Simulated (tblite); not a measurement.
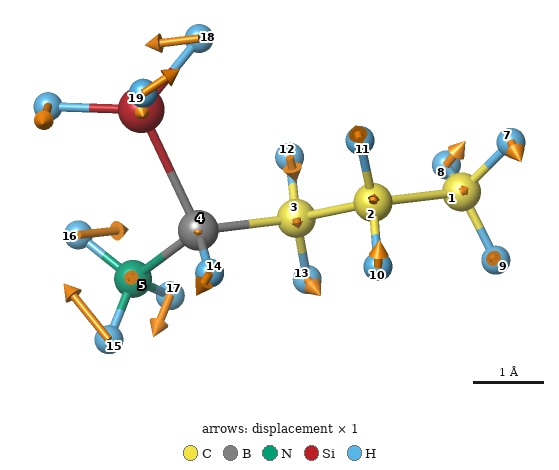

This is a relaxation of C$_{3}$H$_{14}$BNSi. The starting structure is drawn; orange arrows show the displacements, at their true length. The two geometries are superimposed by the best rigid fit.

A ball-and-stick model, seen at a tilt.

The calculation used GFN2-xTB geometry optimisation, gas phase (tblite). 

### Which element moves most?

Hydrogen: up to 1.09 Å, against 0.23 Å for nitrogen.

### Describe the change and its energy.

The largest moves after the best rigid fit, 1.09 Å, are those of H atoms. By element the largest moves are H 1.09 Å, N 0.23 Å, Si 0.23 Å, C 0.15 Å, B 0.08 Å. Some distances before and after: B–N 1.532 → 1.666 Å, B–C 1.593 → 1.634 Å, C–H 1.121 → 1.089 Å, H–N 1.047 → 1.015 Å. Among the angles between lasting bonds that change: B–Si–H 108.7° → 119.8°, H–Si–H 113.4° → 103.9°, N–B–H 112.9° → 104.1°. Among other motions, groups turn about B–N by about 60°, B–Si by about 45°, C–C by about 35°. Over 187 geometry steps the energy falls by 0.847 eV. The run took 2 s on 1 thread of Arm Neoverse N1, with other jobs on the host.
